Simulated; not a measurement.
# What other settings do to the phonons of (MgO)1(LiF)2 [001] superlattice, started as rocksalt type

Aim: a phonon run on (MgO)1(LiF)2 [001] superlattice, started as rocksalt type at the usual settings, then tests of other inputs against it.

Calculated with an electronic-structure code; DFT PBE, scalar-relativistic, plane waves, PAW.

The structure was built from a prototype and need not be the compound's stable phase.

## Step 1: Set-up

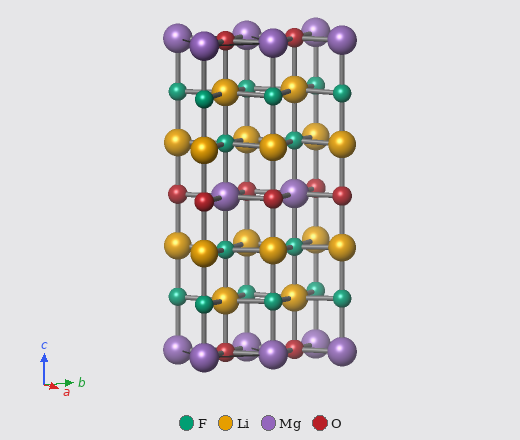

Start, viewed slightly off an axis; fluorine teal, lithium orange, magnesium purple, oxygen red. 1×2×1 cells are drawn. This picture shows the conventional cell, with its axes. Some periodic images of atoms are drawn too.

## Step 2: Linear response at the zone centre

The cell comes from relaxations at this level that are not shown. The zone centre is the only wavevector solved here; it holds the modes that light can see, as far as symmetry allows. The response to a homogeneous field gives the Born charges and the dielectric tensor, and its change with displacement the Raman tensors.

input.yaml

```yaml
crystal:
  lattice:
    - [2.0738246248, 2.0738246248, 0.0]
    - [-2.0738246248, 2.0738246248, 0.0]
    - [2.0738246248, 0.0, 6.2298209184]
  atoms:
    - { symbol: F, position: [0.8293572495, 0.1706427505, 0.341285501] }
    - { symbol: F, position: [0.1706427505, 0.8293572495, 0.658714499] }
    - { symbol: Li, position: [0.3342811519, 0.6657188481, 0.3314376963] }
    - { symbol: Li, position: [0.6657188481, 0.3342811519, 0.6685623037] }
    - { symbol: Mg, position: [0.0, 0.0, 0.0] }
    - { symbol: O, position: [0.5, 0.5, 0.0] }
kpoints:
  mp_grid: { grid: [8, 8, 8] }
hamiltonian:
  xc: pbe
scf:
  occupations: { method: fixed }
output:
  eigenvalues: true
phonons:
  method: dfpt
  dielectric: true
  rigid_motions: translations
  raman: true
```

Started as:

```bash
$ dft run input.yaml --threads 8 --pin off --max-ram 14336MiB --backend cpu --events-out ev --progress --plain --runs-dir out
```

Numbers of over 12 decimals in the logs are rounded to 6 here.

The program printed:

```text
Warning: crystal.symmetry: narrowed to the stabiliser of the run's FFT grids — unitary ops 16 → 4. A phonons.method: dfpt run fills in the rows of the dynamical matrix that it does not solve by its symmetry operations, which is exact only for operations that map its FFT grids onto themselves: filled in by any other, the frequencies could depend on the order in which like atoms are typed, or, by more than the grids' own error, on where the crystal sits among the grids' points. Excluded: 12 operations. The run can therefore solve more perturbations, solve them on more k-points, or both, and cost more. [rest of the remark cut]
Engine: dft, aarch64-unknown-linux-gnu
Pseudopotentials: kind: paw
Pseudopotential: F, paw, valence charge 7, recommended cutoff 420 eV (normal), F.paw
Pseudopotential: Li, paw, valence charge 3, recommended cutoff 420 eV (normal), Li.paw
Pseudopotential: Mg, paw, valence charge 10, recommended cutoff 420 eV (normal), Mg.paw
Pseudopotential: O, paw, valence charge 6, recommended cutoff 420 eV (normal), O.paw
Functional definition: PBE
  parameter kappa = 0.804
  parameter beta = 0.066725
  exchange = pbe_x(kappa = kappa, mu = beta*pi^2/3)
  correlation = pbe_c(beta = beta)
Crystal: 6 atoms, lattice volume = 53.586 Å³
Basis set: ecut = 420 eV, 1025 PW (Γ), exchange–correlation on 40×40×90 points (8 copies of the dense FFT grid, shifted against one another)
Bands: 24, of which v1, the nominal top of the filled ones, is band 18 counted from 1 (17 counted from 0)
Symmetry: 16 space group operations
k-points: 260 of 512 (irreducible under 1 space group operation, time reversal used)
Non-local potential: F, projectors of the file, l = 0: 2, l = 1: 2, l = 2: 1
Non-local potential: Li, projectors of the file, l = 0: 3, l = 1: 2, l = 2: 1
Non-local potential: Mg, projectors of the file, l = 0: 3, l = 1: 2, l = 2: 1
Non-local potential: O, projectors of the file, l = 0: 2, l = 1: 2, l = 2: 1
PAW form: soft (Blöchl's): semilocal exchange-correlation on the pseudo side does not see the compensation charge
PAW one-centre angular grid: F, 110 points (default); XC on 64 Gauss nodes
PAW one-centre angular grid: Li, 110 points (default); XC on 64 Gauss nodes
PAW one-centre angular grid: Mg, 110 points (default); XC on 64 Gauss nodes
PAW one-centre angular grid: O, 110 points (default); XC on 64 Gauss nodes
Initial density: superposition of atomic densities (neutral atoms: chi_scale 0, normalization atom), corrected by the library's trained network
Initial wavefunctions: pseudopotential atomic-orbital guess
Functional: x = pbe(κ = 0.804, μ = 0.219515), c = pbe(β = 0.066725)
SCF iter   1: F=—  HF=-4526.273554 eV  |F-HF|=—  |Δ(HF+E_count)|=         —  Δρ=1.93e-3  dr2=3.11e-3  ethr=1.77e-3  ⟨swp⟩=4.9  Hψ=24991  notcnv=0  defer=988
preconditioner: auto → none  [insulator: Δε(μ)=5.402 eV  Ē_g=18.269 eV  n_scr=12 (ndim 8)  ℏωp=24.9 eV  f_vac=0.000  ε∞_Penn≈2.9]
SCF iter   2: F=—  HF=-4526.272450 eV  |F-HF|=—  |Δ(HF+E_count)|=   1.10e-3  Δρ=1.87e-3  dr2=1.17e-3  ethr=8.65e-6  ⟨swp⟩=2.2  Hψ=12032  notcnv=0  defer=1040
SCF iter   3: F=—  HF=-4526.272214 eV  |F-HF|=—  |Δ(HF+E_count)|=   2.36e-4  Δρ=4.20e-4  dr2=5.62e-5  ethr=3.24e-6  ⟨swp⟩=2.0  Hψ=8999  notcnv=0  defer=1040
SCF iter   4: F=—  HF=-4526.272267 eV  |F-HF|=—  |Δ(HF+E_count)|=   5.32e-5  Δρ=1.30e-4  dr2=2.91e-6  ethr=1.56e-7  ⟨swp⟩=2.0  Hψ=8646  notcnv=0  defer=951
SCF iter   5: F=—  HF=-4526.272274 eV  |F-HF|=—  |Δ(HF+E_count)|=   6.65e-6  Δρ=2.92e-5  dr2=1.43e-7  ethr=8.08e-9  ⟨swp⟩=2.0  Hψ=8664  notcnv=0  defer=364
SCF iter   6: F=—  HF=-4526.272274 eV  |F-HF|=—  |Δ(HF+E_count)|=   4.23e-7  Δρ=1.05e-5  dr2=3.48e-8  ethr=3.97e-10  ⟨swp⟩=2.0  Hψ=8999  notcnv=0  defer=365
SCF iter   7: F=—  HF=-4526.272274 eV  |F-HF|=—  |Δ(HF+E_count)|=   3.05e-9  Δρ=2.85e-6  dr2=1.65e-9  ethr=9.66e-11  ⟨swp⟩=2.0  Hψ=8981  notcnv=0  defer=365
SCF iter   8: F=-4526.272274 eV  HF=-4526.272274 eV  |F-HF|=1.46e-10  |Δ(HF+E_count)|=   2.86e-9  Δρ=5.58e-7  dr2=5.00e-11  ethr=1.00e-12  ⟨swp⟩=10.2  Hψ=41170  notcnv=0
SCF 1 converged in 8 iterations: F = -4526.272274 eV  dr2 = 5.00e-11
  greatest PAW one-centre occupation: 1.000 electrons in one spin orbital (limit 2), on the Mg atom at site 4 (counted from 0), in its partial waves of l = 0
NSCF: frozen V_eff on 3 k-points
DFPT response loops at Γ: preconditioner auto → none (the input reference at scf.mixing.eps_inf says where Resta's filter doesn't serve); β = 0.50; Broyden in place of MSR1
── the response to a field inside a basis, on 8×8×8 k-points: an SCF that follows is theirs, and a resumed run solves both again ──
Bands: 19, of which v1, the nominal top of the filled ones, is band 18 counted from 1 (17 counted from 0)
k-points: 144 of 512 (irreducible under 4 space group operations)
Initial density: handed on by an earlier stage of this run
Initial wavefunctions: pseudopotential atomic-orbital guess (no wavefunctions were taken with the density)
Eigensolver: Dense (144 Hₖ)
SCF iter   1: F=—  HF=-4526.267759 eV  |F-HF|=—  |Δ(HF+E_count)|=         —  Δρ=5.60e-4  dr2=3.18e-5  ethr=1.00e-1
preconditioner: auto → none  [insulator: Δε(μ)=5.845 eV  Ē_g=15.430 eV  n_scr=12 (ndim 8)  ℏωp=24.9 eV  f_vac=0.000  ε∞_Penn≈3.6]
SCF iter   2: F=—  HF=-4526.267756 eV  |F-HF|=—  |Δ(HF+E_count)|=   3.31e-6  Δρ=2.10e-4  dr2=1.05e-5  ethr=8.84e-8
SCF iter   3: F=—  HF=-4526.267756 eV  |F-HF|=—  |Δ(HF+E_count)|=   7.77e-8  Δρ=1.17e-4  dr2=1.29e-6  ethr=2.91e-8
SCF iter   4: F=—  HF=-4526.267756 eV  |F-HF|=—  |Δ(HF+E_count)|=   2.00e-7  Δρ=9.36e-6  dr2=2.70e-8  ethr=3.58e-9
SCF iter   5: F=—  HF=-4526.267756 eV  |F-HF|=—  |Δ(HF+E_count)|=  3.13e-10  Δρ=4.35e-6  dr2=5.30e-9  ethr=7.51e-11
SCF iter   6: F=—  HF=-4526.267756 eV  |F-HF|=—  |Δ(HF+E_count)|=   1.91e-9  Δρ=1.59e-6  dr2=6.69e-10  ethr=1.47e-11
SCF iter   7: F=-4526.267756 eV  HF=-4526.267756 eV  |F-HF|=1.00e-11  |Δ(HF+E_count)|=  3.50e-10  Δρ=3.06e-7  dr2=2.43e-11  ethr=1.86e-12
SCF 1 converged in 7 iterations: F = -4526.267756 eV  dr2 = 2.43e-11
DFPT response loops at Γ: mixed as the last ones told, above
DFPT response loops at Γ: mixed as the last ones told, above
SCF converged after 8 iterations
Free energy (F): -4526.272274 eV
Harris-Foulkes:  -4526.272274 eV  (|F-HF|=1.46e-10)
Internal energy: -4526.272274 eV  (E = F + TS)
E sigma→0 (E₀):  -4526.272274 eV
Fermi energy:    4.696680 eV
--- Per-component energies (eV) ---
  E_band       = -555.912713
  E_kinetic    = 715.242424
  E_local      = -3140.037262  (includes V_loc(G=0)·N_el)
  E_nonlocal   = 223.387514
  E_hartree    = 1118.007587
  E_xc         = -288.355590
  E_vxc        = -369.702437  (∫ρ·V_xc dr)
  E_paw        = -893.632350  (= ΣΔE_a)
  E_vpaw       = -220.824890  (= ΣTr[D̂ρ^β])
  E_aug_tail   = 0.006805  (compensation charges beyond the density's cutoff)
  E_ewald      = -2260.891403
  E_smearing   = -0.000000  (= −TS)
  E_closure    = -0.000000  (closes the sum)
  Σ components = -4526.272274   (vs F -4526.272274, Δ=0.00e0)
--- Band table (eV; the first three rows and the last of 260) ---
  k-point 0: bands = [... 14 lower, 1.7093, 3.7430, 4.6967, 4.6967, 10.1867, 14.1219, 15.0563, 16.2965, ... 2 higher]
  k-point 1: bands = [... 14 lower, 1.7138, 3.7184, 4.6956, 4.6956, 10.2751, 13.7106, 15.4533, 16.2604, ... 2 higher]
  k-point 2: bands = [... 14 lower, 1.7245, 3.6577, 4.6931, 4.6931, 10.5255, 13.0511, 16.0799, 16.1811, ... 2 higher]
  k-point 259: bands = [... 14 lower, 0.9775, 2.5913, 2.7139, 4.3072, 15.3475, 15.4191, 15.4780, 16.6226, ... 2 higher]
--- Phonons (Γ-DFPT): 12 representative perturbations + reference, on 260 of 512 k-points (Σ response iterations 42) ---
  ASR residual: 6.472e-3 → 0.000e0 eV/Å²; symmetrization residual: 1.962e-6 eV/Å²
  The last average, over the group as it would stand without the narrowing to the FFT grids, took up to 1.676e-5 eV/Å² of the zone centre's force constants
  ASR residual per site (eV/Å²): 1.69e-3 1.69e-3 1.93e-3 1.93e-3 6.47e-3 6.60e-4
  Γ frequencies (cm⁻¹): 0.00 0.00 0.00 207.11 207.11 217.51 217.51 261.38 261.38 273.21 273.21 278.82 309.04 336.55 449.09 449.09 501.06 504.05
  ε∞ (high-frequency dielectric tensor):
        2.470872     0.000000     0.000000
        0.000000     2.470872     0.000000
        0.000000     0.000000     2.368169
  ε⁰ (static dielectric tensor: ions relaxed, cell fixed):
       11.926141    -0.000000    -0.000000
       -0.000000    11.926141    -0.000000
       -0.000000    -0.000000    10.732560
  ε⁰ − ε∞ (ionic part):
        9.455270    -0.000000    -0.000000
       -0.000000     9.455270    -0.000000
       -0.000000    -0.000000     8.364391
  softest optical mode at Γ: 207.11 cm⁻¹; the repairs (sum rule, projections) moved no ω² at Γ by more than (9.42 cm⁻¹)²
  Born effective charges Z* (e; rows j = field, columns β = displacement):
    site 0:
        -1.07700   -0.00000    0.00000
         0.00000   -1.07700    0.00000
         0.00000   -0.00000   -1.28120
    site 1:
        -1.07700    0.00000   -0.00000
         0.00000   -1.07700    0.00000
        -0.00000   -0.00000   -1.28120
    site 2:
         1.04156    0.00000    0.00000
         0.00000    1.04156    0.00000
         0.00000   -0.00000    1.13671
    site 3:
         1.04156    0.00000   -0.00000
         0.00000    1.04156    0.00000
        -0.00000    0.00000    1.13671
    site 4:
         2.01923    0.00000    0.00000
         0.00000    2.01923    0.00000
         0.00000   -0.00000    1.65662
    site 5:
        -1.94836   -0.00000    0.00000
        -0.00000   -1.94836    0.00000
         0.00000   -0.00000   -1.36765
  Z* charge neutrality: 1.890e-3 e pre-enforcement
  solved inside a basis spanned on kpoints, on 8×8×8 k-points: ε∞ is read to err by 5.7e-3, Z* by 1.1e-2 e (field_mesh: kpoints solves on kpoints); Z* is corrected for what the basis lacks
  Raman tensors (in the event stream and the table raman_tensors.tsv): an entry may err by 3.1e-2 Å², one of the second-order susceptibility by 1.7e-20 pm/V (basis, points and sum rule); their sum over the sites missed zero by 2.776e-17 Å² ahead of its enforcement
  optical modes at Γ without the LO–TO term, one row a degenerate level:
      ω (cm⁻¹)  modes    IR ((D/Å)²/amu)  static Raman (Å⁴/amu)  depolarisation
        207.11      2             9.1615                 0.0000               —
        217.51      2             0.0000                 0.0639           0.750
        261.38      2            11.8620                 0.0000               —
        273.21      2             0.0000                 0.0305           0.750
        278.82      1            12.9695                 0.0000               —
        309.04      1             0.0000                 1.6852           0.009
        336.55      1             4.9026                 0.0000               —
        449.09      2            17.7248                 0.0000               —
        501.06      1             0.0075                 0.0000               —
        504.05      1             0.0000                 0.3408           0.104
  optical modes at Γ + LO–TO along q̂ = [1.0000, 0.0000, 0.0000]:
      ω (cm⁻¹)  modes    IR ((D/Å)²/amu)  static Raman (Å⁴/amu)  depolarisation
        207.11      1             4.5808                 0.0000               —
        217.51      2             0.0000                 0.0639           0.750
        228.55      1             0.0508                 0.0000               —
        261.38      1             5.9310                 0.0000               —
        273.21      2             0.0000                 0.0305           0.750
        278.82      1            12.9695                 0.0000               —
        309.04      1             0.0000                 1.6852           0.009
        336.55      1             4.9026                 0.0000               —
        347.61      1             0.9045                 0.0000               —
        449.09      1             8.8624                 0.0000               —
        501.06      1             0.0075                 0.0000               —
        504.05      1             0.0000                 0.3408           0.104
        672.24      1            18.4188                 0.0000               —
  optical modes at Γ + LO–TO along q̂ = [0.0000, 1.0000, 0.0000]:
      ω (cm⁻¹)  modes    IR ((D/Å)²/amu)  static Raman (Å⁴/amu)  depolarisation
        207.11      1             4.5808                 0.0000               —
        217.51      2             0.0000                 0.0639           0.750
        228.55      1             0.0508                 0.0000               —
        261.38      1             5.9310                 0.0000               —
        273.21      2             0.0000                 0.0305           0.750
        278.82      1            12.9695                 0.0000               —
        309.04      1             0.0000                 1.6852           0.009
        336.55      1             4.9026                 0.0000               —
        347.61      1             0.9045                 0.0000               —
        449.09      1             8.8624                 0.0000               —
        501.06      1             0.0075                 0.0000               —
        504.05      1             0.0000                 0.3408           0.104
        672.24      1            18.4188                 0.0000               —
  optical modes at Γ + LO–TO along q̂ = [0.0000, 0.0000, 1.0000]:
      ω (cm⁻¹)  modes    IR ((D/Å)²/amu)  static Raman (Å⁴/amu)  depolarisation
        207.11      2             9.1615                 0.0000               —
        217.51      2             0.0000                 0.0639           0.750
        261.38      2            11.8620                 0.0000               —
        273.21      2             0.0000                 0.0305           0.750
        309.04      1             0.0000                 1.6852           0.009
        320.37      1             0.0550                 0.0000               —
        449.09      2            17.7248                 0.0000               —
        500.92      1             0.0102                 0.0000               —
        504.05      1             0.0000                 0.3408           0.104
        623.72      1            17.8144                 0.0000               —
```

Wall time 3.3 min (8 threads of Arm Neoverse V2, shared host); peak memory 2.4 GiB; 25 min of CPU time.

This step gave:

* gap on the k-mesh: 5.490 eV
* volume per atom: 8.931 Å³
* sum-rule residual before enforcement: 0.006472 eV/Å²
* miss of the charge sum rule: 0.001890 e
* estimated error of the dielectric tensor: 0.005738
* estimated error of the Born charges: 0.01112 e
* point group: 4/mmm
* highest optical mode at the zone centre (no LO-TO term): 504.1 cm⁻¹
* lowest optical zone-centre mode: 207.1 cm⁻¹
* mean high-frequency dielectric constant: 2.437
* largest Born charge (third of the trace): 1.898 e
* mean static dielectric constant: 11.53
* top of the zone-centre spectrum with the field: 672.2 cm⁻¹

Without the LO-TO term. Patterns of degenerate modes are one choice out of their space. The modes at Γ (shares of kinetic energy by element, %):

| mode | frequency (cm⁻¹) | symmetry | F % | Li % | Mg % | O % |
| --- | --- | --- | --- | --- | --- | --- |
| 1 | 0.0 | acoustic | 41 | 15 | 26 | 17 |
| 2 | 0.0 | acoustic | 41 | 15 | 26 | 17 |
| 3 | 0.0 | acoustic | 41 | 15 | 26 | 17 |
| 4 | 207.1 | Eu | 57 | 4 | 29 | 10 |
| 5 | 207.1 | Eu | 57 | 4 | 29 | 10 |
| 6 | 217.5 | Eg | 99 | 1 | 0 | 0 |
| 7 | 217.5 | Eg | 99 | 1 | 0 | 0 |
| 8 | 261.4 | Eu | 1 | 81 | 13 | 5 |
| 9 | 261.4 | Eu | 1 | 81 | 13 | 5 |
| 10 | 273.2 | Eg | 1 | 99 | 0 | 0 |
| 11 | 273.2 | Eg | 1 | 99 | 0 | 0 |
| 12 | 278.8 | A2u | 47 | 15 | 38 | 0 |
| 13 | 309.0 | A1g | 73 | 27 | 0 | 0 |
| 14 | 336.6 | A2u | 4 | 50 | 8 | 37 |
| 15 | 449.1 | Eu | 0 | 0 | 32 | 68 |
| 16 | 449.1 | Eu | 0 | 0 | 32 | 68 |
| 17 | 501.1 | A2u | 8 | 19 | 27 | 45 |
| 18 | 504.1 | A1g | 27 | 73 | 0 | 0 |

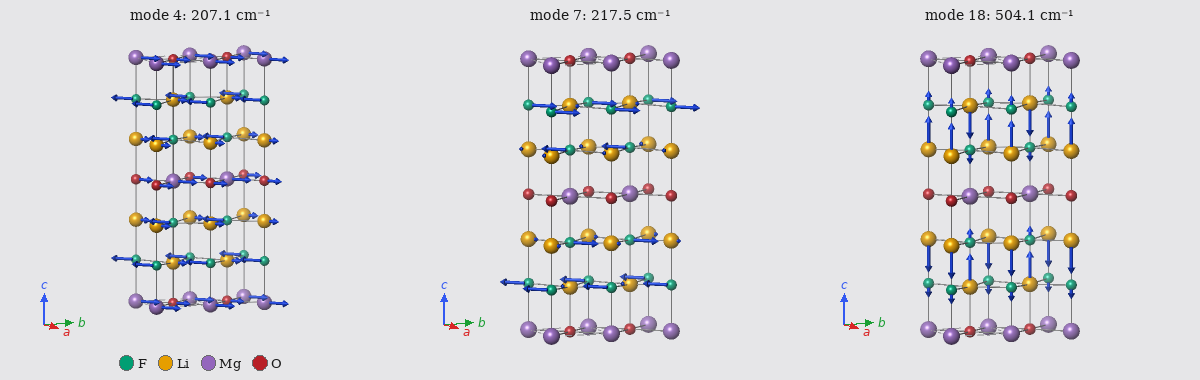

Displacement patterns of modes 4, 7 and 18 at Γ; arrows are exaggerated. 1×2×1 conventional cells are drawn. Some periodic images of atoms are drawn too.

Before it was imposed, the acoustic sum rule was missed by 0.0065 eV/Å² and the charge sum rule by 0.0019 e. Small misses are needed for a sound result but don't prove that mesh and cutoff are converged. The lowest optical mode is real, 207 cm⁻¹.

[end of part 1 of 2]

[Logs are printed without paths, hosts, clocks, repeated set-up lines and the standing remarks that a program may print on its own settings, such as how far it seeks lower states.]

[Hosts, paths, dates, database ids (printed as entryN), source tags and the programs' standing remarks are cut or masked in the printed files.]
